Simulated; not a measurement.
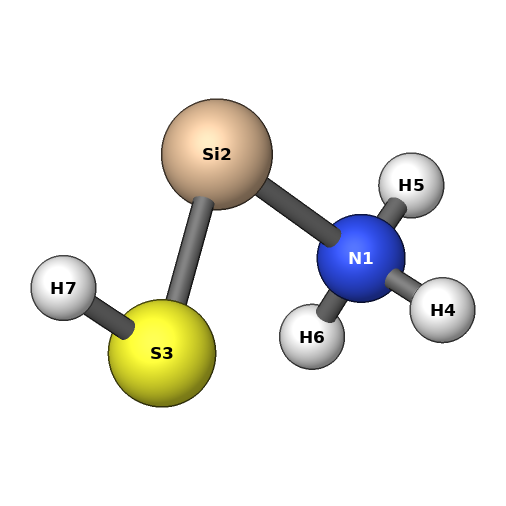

The questions are on Mulliken charges. Charge +1, singlet. The computed structure is the end point of a PBE0-D4/def2-TZVP optimisation. No frequency run is at hand to confirm it as a minimum. Method: RKS PBE0-D4/def2-TZVP.

Give the Mulliken charges atom by atom.

```
atom  value (e)
  N1      −0.49
 Si2       0.41
  S3      −0.13
  H4       0.32
  H5       0.33
  H6       0.32
  H7       0.23
```

Mulliken values depend strongly on the basis set and can even reverse the polarity of a bond.

Cost: the PBE0-D4/def2-TZVP run behind this (7 atoms in its input) needed 52 s on 2 threads of Arm Neoverse V2. The host was shared, and the program was a development build.
